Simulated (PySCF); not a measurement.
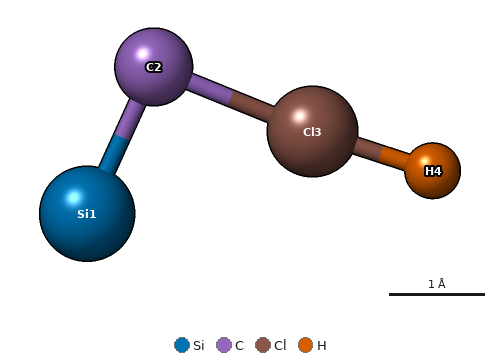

**Figure 1.** The starting structure (ball-and-stick view, seen on its broad side; atoms are numbered from 1 in the order of the input). Bond lengths as drawn: Cl–H 1.33 Å, C–Cl 1.81 Å and C–Si 1.71 Å.

# Run report: CHClSi, geometry relaxation

CHClSi, computed with RKS PBE-D4/def2-SVP, density fitting (PySCF 2.14.0).

**The input**
```python
import json, numpy as np
from pyscf import gto, scf, dft, mp, cc
EV, BOHR = 27.211386245988, 0.529177210903
mol = gto.M(atom="""
Si 0.280455 1.417826 0.640599
C -0.152446 0.088121 -0.340013
Cl 0.497391 -1.091163 0.864749
H 1.029443 -2.030122 1.642036
""", basis="def2-svp", charge=0, spin=0, max_memory=4335, verbose=0)
def mean_field(mol, dm=None):
    mf = dft.RKS(mol, xc="pbe").density_fit()
    mf.conv_tol = 1e-9; mf.grids.level = 4
    mf.kernel(dm0=dm)
    if not mf.converged: mf = mf.newton().run(mf.mo_coeff, mf.mo_occ)
    assert mf.converged
    return mf
def d4(mol):
    from pyscf.dispersion.dftd4 import DFTD4Dispersion
    real = gto.M(atom=[(mol.atom_pure_symbol(i), mol.atom_coord(i)) for i in range(4)], unit='B', charge=mol.charge, spin=None, basis='def2-svp', verbose=0)
    r = DFTD4Dispersion(real, xc="pbe", atm=True).get_dispersion(grad=True); return r["energy"], r["gradient"]
def energy_and_gradient(mol, dm=None):
    mf = mean_field(mol, dm); e, g = d4(mol)
    return mf, (mf.e_tot + e) * EV, (mf.nuc_grad_method().kernel()[:4] + g) * EV / BOHR
out = {}
# rational-function steps on a BFGS-updated Hessian; the first Hessian (eV/A^2) comes from GFN2-xTB
H = np.load("h0.npy"); x = mol.atom_coords(unit="A").ravel(); dm = old = None; trust = 0.2; steps = []
for it in range(90):
    mol.set_geom_(x.reshape(-1, 3), unit="A"); mf, e, g = energy_and_gradient(mol, dm); g = g.ravel(); dm = mf.make_rdm1()
    print(f"relax step {it + 1}: E = {e:.6f} eV, largest force component {abs(g).max():.4f} eV/A", flush=True); steps.append([e, x.reshape(-1, 3).tolist(), (-g).reshape(-1, 3).tolist()])
    if abs(g).max() < 0.03: out['converged'] = True; break
    if old is not None:
        s, z = x - old[0], g - old[1]
        if s @ z > 1e-8: H = H + np.outer(z, z) / (s @ z) - np.outer(H @ s, H @ s) / (s @ H @ s)
        trust = max(0.03, trust / 2) if e > old[2] + 1e-4 else min(0.35, trust * 1.3)
    w, V = np.linalg.eigh(H); w = np.maximum(abs(w), 0.08); f = V.T @ g; M = np.diag(np.append(w, 0.0)); M[-1, :-1] = M[:-1, -1] = f
    dx = V @ (-f / (w - np.linalg.eigvalsh(M)[0])); big = np.linalg.norm(dx.reshape(-1, 3), axis=1).max(); dx *= min(1, trust / big)
    old = (x, g, e); x = x + dx
out.update(energy=e, forces=steps[-1][2], positions=steps[-1][1], steps=steps)
out['s2'] = mf.spin_square()[0]; out['nelec'] = mol.nelec
print(f"Total energy {out['energy']:.6f} eV, <S^2> {out['s2']:.4f}")
json.dump(out, open("out.json", "w"), default=float)
```

Machine: 2 threads of Arm Neoverse V1, 23 GiB of memory available, shared host.

Run as:
```bash
OMP_NUM_THREADS=2 python run.py
```

**The program's output**
```
relax step 1: E = -21427.253045 eV, largest force component 3.3720 eV/A
relax step 2: E = -21428.086120 eV, largest force component 1.7750 eV/A
relax step 3: E = -21428.381647 eV, largest force component 1.5053 eV/A
relax step 4: E = -21428.597642 eV, largest force component 0.7856 eV/A
relax step 5: E = -21428.829153 eV, largest force component 1.8817 eV/A
relax step 6: E = -21428.842443 eV, largest force component 1.9226 eV/A
relax step 7: E = -21428.977479 eV, largest force component 0.7603 eV/A
relax step 8: E = -21429.017065 eV, largest force component 0.5238 eV/A
relax step 9: E = -21429.034436 eV, largest force component 0.3919 eV/A
relax step 10: E = -21429.035955 eV, largest force component 0.2464 eV/A
relax step 11: E = -21429.023637 eV, largest force component 0.5928 eV/A
relax step 12: E = -21429.039319 eV, largest force component 0.1813 eV/A
relax step 13: E = -21429.040338 eV, largest force component 0.0359 eV/A
relax step 14: E = -21429.041120 eV, largest force component 0.0581 eV/A
relax step 15: E = -21429.042739 eV, largest force component 0.1223 eV/A
relax step 16: E = -21429.047012 eV, largest force component 0.2853 eV/A
relax step 17: E = -21429.082536 eV, largest force component 1.1057 eV/A
relax step 18: E = -21429.262573 eV, largest force component 1.7561 eV/A
relax step 19: E = -21429.264957 eV, largest force component 3.5209 eV/A
relax step 20: E = -21429.599298 eV, largest force component 3.2160 eV/A
relax step 21: E = -21429.389113 eV, largest force component 4.6056 eV/A
relax step 22: E = -21429.731233 eV, largest force component 3.2218 eV/A
relax step 23: E = -21429.961296 eV, largest force component 2.6408 eV/A
relax step 24: E = -21430.075601 eV, largest force component 0.5243 eV/A
relax step 25: E = -21430.114187 eV, largest force component 0.6908 eV/A
relax step 26: E = -21430.149134 eV, largest force component 0.4695 eV/A
relax step 27: E = -21430.150309 eV, largest force component 0.3798 eV/A
relax step 28: E = -21430.158915 eV, largest force component 0.0586 eV/A
relax step 29: E = -21430.159163 eV, largest force component 0.0943 eV/A
relax step 30: E = -21430.159421 eV, largest force component 0.0185 eV/A
```

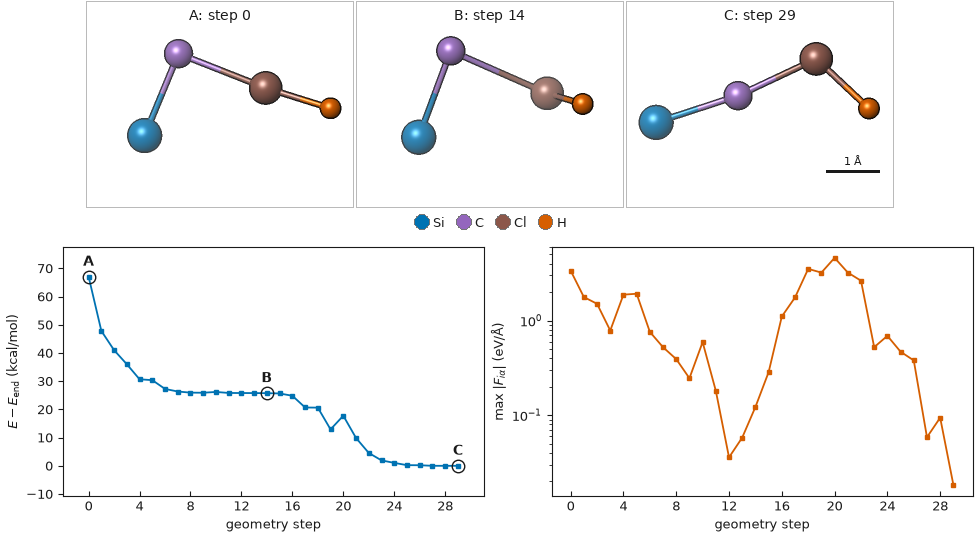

**Figure 2.** Frames of the relaxation (ball-and-stick view, seen at a tilt) above the curves, on which the letters mark them (the first geometry is step 0 here and step 1 in the log).

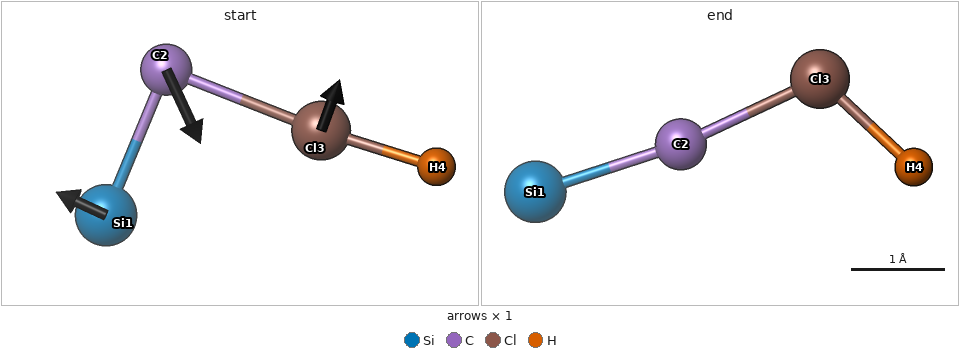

**Figure 3.** Before (left) and after (right) the relaxation, at one scale (ball-and-stick view, seen at a tilt). The black arrows give the displacements, at true length. C2 moves most after the best rigid fit: 0.89 Å. By element the largest moves are C 0.89 Å, Si 0.60 Å, Cl 0.59 Å, H 0.03 Å. Among the contacts that change: C2–Cl3 1.807 → 1.678 Å, Cl3–H4 1.330 → 1.402 Å, Si1–C2 1.708 → 1.674 Å. Among the angles that change: Si1–C2–Cl3 92.0° → 173.0°, C2–Cl3–H4 173.9° → 112.7°. The energy falls by 67.0 kcal/mol in 29 geometry steps. The largest force component goes from 3.4 to 0.018 eV/Å. (Atoms are counted from 1 in the order of the input.)

```
Total energy -21430.159421 eV, <S^2> 0.0000
```

**Trajectory as extended XYZ (Å, eV, eV/Å), 30 frames, from step=1 to step=30**
```
4
Properties=species:S:1:pos:R:3:forces:R:3 step=1 energy=-21427.25305
Si    0.2805    1.4178    0.6406    0.4012   2.1814   0.8920
C    -0.1524    0.0881   -0.3400   -1.1478   0.7431  -3.3720
Cl    0.4974   -1.0912    0.8647    0.1090  -2.9444   2.8726
H     1.0294   -2.0301    1.6420    0.6376   0.0198  -0.3930
4
Properties=species:S:1:pos:R:3:forces:R:3 step=2 energy=-21428.08612
Si    0.2858    1.4445    0.6482    0.4178   0.9791   0.7668
C    -0.1984    0.1947   -0.4949   -0.1811  -0.3847  -1.4853
Cl    0.4750   -1.1781    1.0040   -1.7750   0.3940   0.2941
H     1.0924   -2.0766    1.6498    1.5386  -0.9877   0.4241
4
Properties=species:S:1:pos:R:3:forces:R:3 step=3 energy=-21428.38165
Si    0.3518    1.3732    0.7419   -0.0969  -0.5811  -0.3647
C    -0.3366    0.3358   -0.6640    0.5720   0.1024   0.5105
Cl    0.3315   -1.1902    1.0731    0.3385  -1.0263   0.9668
H     1.3083   -2.1338    1.6560   -0.8130   1.5053  -1.1122
4
Properties=species:S:1:pos:R:3:forces:R:3 step=4 energy=-21428.59764
Si    0.4231    1.3327    0.6798   -0.0810  -0.4744  -0.4574
C    -0.1357    0.2882   -0.7774    0.4744   0.1836   0.6509
Cl    0.2502   -1.1927    1.1371   -0.3577  -0.4948   0.4572
H     1.1188   -2.0421    1.7681   -0.0361   0.7856  -0.6505
4
Properties=species:S:1:pos:R:3:forces:R:3 step=5 energy=-21428.82915
Si    0.5641    1.3527    0.4796   -0.0842  -0.3692  -0.0137
C    -0.3000    0.0938   -0.5372    0.2980  -0.0293   0.2087
Cl    0.1503   -1.2484    1.2818   -1.8817   0.9661  -0.3122
H     1.2404   -1.8120    1.5837    1.6677  -0.5677   0.1175
4
Properties=species:S:1:pos:R:3:forces:R:3 step=6 energy=-21428.84244
Si    0.4554    1.2982    0.5019   -0.0968  -0.2363   0.0509
C    -0.3785   -0.0061   -0.4546    0.1157  -0.2105   0.3531
Cl    0.0964   -1.2802    1.3500    1.9032   0.0513  -0.3345
H     1.4816   -1.6262    1.4112   -1.9226   0.3957  -0.0693
4
Properties=species:S:1:pos:R:3:forces:R:3 step=7 energy=-21428.97748
Si    0.3110    1.3002    0.6651    0.2630   0.4675   0.5895
C    -0.2531    0.0574   -0.4810   -0.1073  -0.7603  -0.4048
Cl    0.1790   -1.2600    1.2443   -0.2496   0.2131  -0.0182
H     1.4164   -1.7123    1.3806    0.0943   0.0797  -0.1666
4
Properties=species:S:1:pos:R:3:forces:R:3 step=8 energy=-21429.01707
Si    0.3475    1.2712    1.0120   -0.2139  -0.4398  -0.4826
C    -0.1884    0.2152   -0.4112    0.2528   0.2978   0.5238
Cl    0.1366   -1.2875    1.1371    0.0062   0.1039   0.0325
H     1.3579   -1.8143    1.0708   -0.0456   0.0382  -0.0739
4
Properties=species:S:1:pos:R:3:forces:R:3 step=9 energy=-21429.03444
Si    0.1343    1.2880    0.9849   -0.0570  -0.1615  -0.1281
C    -0.1690    0.1074   -0.3654    0.0493   0.1272   0.1121
Cl    0.2066   -1.2859    1.1516    0.3919  -0.0650   0.0061
H     1.4798   -1.7251    1.0362   -0.3843   0.0996   0.0094
4
Properties=species:S:1:pos:R:3:forces:R:3 step=10 energy=-21429.03595
Si    0.1551    1.2687    0.8733   -0.0144   0.0695   0.0669
C    -0.1399    0.0556   -0.4355    0.0212  -0.0596  -0.0857
Cl    0.1903   -1.2648    1.1917   -0.2464   0.0883   0.0664
H     1.4452   -1.6726    1.1727    0.2396  -0.0984  -0.0479
4
Properties=species:S:1:pos:R:3:forces:R:3 step=11 energy=-21429.02364
Si    0.0331    1.2732    0.9333   -0.0380  -0.5175  -0.5928
C    -0.0525    0.0556   -0.4618    0.0271   0.5506   0.5529
Cl    0.2059   -1.2715    1.1801   -0.2346   0.0509   0.0423
H     1.4627   -1.6708    1.1458    0.2454  -0.0841  -0.0025
4
Properties=species:S:1:pos:R:3:forces:R:3 step=12 energy=-21429.03932
Si    0.1267    1.2868    0.9222   -0.0308  -0.0515  -0.0269
C    -0.1351    0.0780   -0.4038    0.0260   0.0256   0.0255
Cl    0.1964   -1.2755    1.1789    0.1813  -0.0033   0.0111
H     1.4622   -1.7038    1.0998   -0.1764   0.0290  -0.0098
4
Properties=species:S:1:pos:R:3:forces:R:3 step=13 energy=-21429.04034
Si    0.1210    1.2838    0.9048   -0.0250  -0.0346  -0.0242
C    -0.1204    0.0672   -0.4179    0.0271   0.0250   0.0156
Cl    0.1969   -1.2709    1.1851   -0.0247   0.0349   0.0359
H     1.4541   -1.6978    1.1226    0.0228  -0.0256  -0.0273
4
Properties=species:S:1:pos:R:3:forces:R:3 step=14 energy=-21429.04112
Si    0.1097    1.2882    0.9133   -0.0250  -0.0581  -0.0543
C    -0.1077    0.0687   -0.4124    0.0258   0.0536   0.0458
Cl    0.1993   -1.2720    1.1850   -0.0172   0.0244   0.0298
H     1.4529   -1.7077    1.1080    0.0165  -0.0203  -0.0210
4
Properties=species:S:1:pos:R:3:forces:R:3 step=15 energy=-21429.04274
Si    0.0812    1.3070    0.9362   -0.0191  -0.0853  -0.1163
C    -0.0683    0.0731   -0.3853    0.0151   0.1008   0.1223
Cl    0.2059   -1.2765    1.1897    0.0588  -0.0271  -0.0109
H     1.4455   -1.7477    1.0602   -0.0550   0.0115   0.0055
4
Properties=species:S:1:pos:R:3:forces:R:3 step=16 energy=-21429.04701
Si    0.0495    1.3443    0.9618   -0.0257  -0.0832  -0.2221
C    -0.0273    0.0814   -0.3334    0.0137   0.1476   0.2853
Cl    0.2169   -1.2834    1.1935    0.2261  -0.1361  -0.1123
H     1.4331   -1.8098    0.9913   -0.2148   0.0718   0.0493
4
Properties=species:S:1:pos:R:3:forces:R:3 step=17 energy=-21429.08254
Si   -0.0367    1.4333    1.0105   -0.0513  -0.3708  -0.7945
C     0.0442    0.0934   -0.2164   -0.0223   0.5476   1.1057
Cl    0.2546   -1.2992    1.1870    0.7778  -0.4167  -0.5555
H     1.4244   -1.9318    0.8402   -0.7036   0.2397   0.2447
4
Properties=species:S:1:pos:R:3:forces:R:3 step=18 energy=-21429.26257
Si   -0.1224    1.5349    1.0742   -0.1682  -0.7782  -1.2377
C    -0.0198    0.1060   -0.0290    0.2396   0.8810   1.7561
Cl    0.3541   -1.3201    1.1160    0.8021  -0.4947  -0.6983
H     1.4908   -2.0355    0.6516   -0.8737   0.3918   0.1802
4
Properties=species:S:1:pos:R:3:forces:R:3 step=19 energy=-21429.26496
Si   -0.2915    1.7130    1.1378    0.5605  -2.8891  -1.9944
C     0.0970    0.0918    0.2454   -0.7039   3.5209   2.1210
Cl    0.4263   -1.3378    1.0842    1.0164  -1.1455  -0.6309
H     1.4845   -2.2024    0.3440   -0.8728   0.5137   0.5043
4
Properties=species:S:1:pos:R:3:forces:R:3 step=20 energy=-21429.59930
Si   -0.0484    1.7405    1.1281   -0.4330  -1.3610  -0.9152
C    -0.1304    0.0939    0.5114    0.5496   3.2160   0.3341
Cl    0.4221   -1.3886    0.9097   -0.0556  -2.4700   1.0773
H     1.4681   -2.1638    0.2503   -0.0609   0.6150  -0.4963
4
Properties=species:S:1:pos:R:3:forces:R:3 step=21 energy=-21429.38911
Si    0.1681    1.7728    1.3193    0.0951   2.8746   1.2388
C    -0.0038    0.3622    0.5514    0.5436  -4.6056  -0.9933
Cl    0.2645   -1.5339    0.8162    0.3240   0.6023  -0.6639
H     1.2856   -2.3305    0.1197   -0.9624   1.1289   0.4184
4
Properties=species:S:1:pos:R:3:forces:R:3 step=22 energy=-21429.73123
Si    0.1777    1.7489    1.2169   -0.0396   1.8012   0.5551
C     0.0596    0.2812    0.4905    0.4472  -3.2218  -0.1468
Cl    0.2121   -1.5470    0.8542   -0.0716   0.9641  -0.4326
H     1.2635   -2.2080    0.2428   -0.3360   0.4565   0.0240
4
Properties=species:S:1:pos:R:3:forces:R:3 step=23 energy=-21429.96130
Si    0.1336    1.8192    1.1518   -0.1355  -2.2385  -0.8415
C     0.1107    0.1275    0.6503    0.2576   2.6408   0.9144
Cl    0.2174   -1.5164    0.8760   -0.0235  -0.5274  -0.0784
H     1.2518   -2.1562    0.1262   -0.0988   0.1250   0.0054
4
Properties=species:S:1:pos:R:3:forces:R:3 step=24 energy=-21430.07560
Si    0.2237    1.7496    1.2036   -0.0939  -0.0613  -0.2321
C     0.1869    0.1596    0.6536    0.0457  -0.1244   0.5243
Cl    0.1327   -1.5376    0.8372    0.1274   0.3542  -0.2995
H     1.1681   -2.0977    0.1096   -0.0791  -0.1685   0.0072
4
Properties=species:S:1:pos:R:3:forces:R:3 step=25 energy=-21430.11419
Si    0.2458    1.7808    1.2680   -0.0638  -0.0804  -0.1381
C     0.2027    0.1738    0.7863    0.1322  -0.6908   0.1912
Cl    0.1316   -1.5514    0.7624   -0.0358   0.6780  -0.0517
H     1.1325   -2.1287   -0.0160   -0.0328   0.0931  -0.0014
4
Properties=species:S:1:pos:R:3:forces:R:3 step=26 energy=-21430.14913
Si    0.2287    1.7370    1.3263   -0.0270   0.2782   0.0277
C     0.2282    0.1202    0.9155    0.1515   0.0609  -0.0103
Cl    0.1407   -1.5248    0.7143   -0.1325  -0.4695  -0.0231
H     1.1165   -2.0729   -0.1496    0.0079   0.1302   0.0057
4
Properties=species:S:1:pos:R:3:forces:R:3 step=27 energy=-21430.15031
Si    0.3045    1.7627    1.3095    0.0244  -0.3555  -0.0367
C     0.3052    0.1112    0.9837   -0.1362  -0.0175  -0.0327
Cl    0.0683   -1.5459    0.6949    0.2100   0.3798  -0.0126
H     1.0311   -2.0581   -0.1893   -0.0982  -0.0067   0.0820
4
Properties=species:S:1:pos:R:3:forces:R:3 step=28 energy=-21430.15891
Si    0.2635    1.7468    1.3067   -0.0013  -0.0123  -0.0137
C     0.2654    0.1153    0.9321    0.0005   0.0586   0.0353
Cl    0.1033   -1.5386    0.7071   -0.0542  -0.0057   0.0309
H     1.0785   -2.0557   -0.1448    0.0551  -0.0406  -0.0524
4
Properties=species:S:1:pos:R:3:forces:R:3 step=29 energy=-21430.15916
Si    0.2633    1.7454    1.3202   -0.0006   0.0715   0.0131
C     0.2631    0.1151    0.9483    0.0090  -0.0943  -0.0212
Cl    0.1055   -1.5373    0.7024    0.0250  -0.0118  -0.0248
H     1.0793   -2.0569   -0.1689   -0.0333   0.0346   0.0330
4
Properties=species:S:1:pos:R:3:forces:R:3 step=30 energy=-21430.15942
Si    0.2655    1.7470    1.3143    0.0011  -0.0181  -0.0054
C     0.2660    0.1134    0.9472   -0.0010   0.0185   0.0058
Cl    0.1031   -1.5385    0.7032    0.0020  -0.0036  -0.0027
H     1.0769   -2.0550   -0.1628   -0.0022   0.0032   0.0023
```

**Results in brief**

- outcome: converged
- total energy: −21430.1594 eV
- largest force (length of the vector) at the end: 0.019 eV/Å
- wall time: 1.7 min (CPU time 3.2 min)
- peak memory: 0.57 GiB
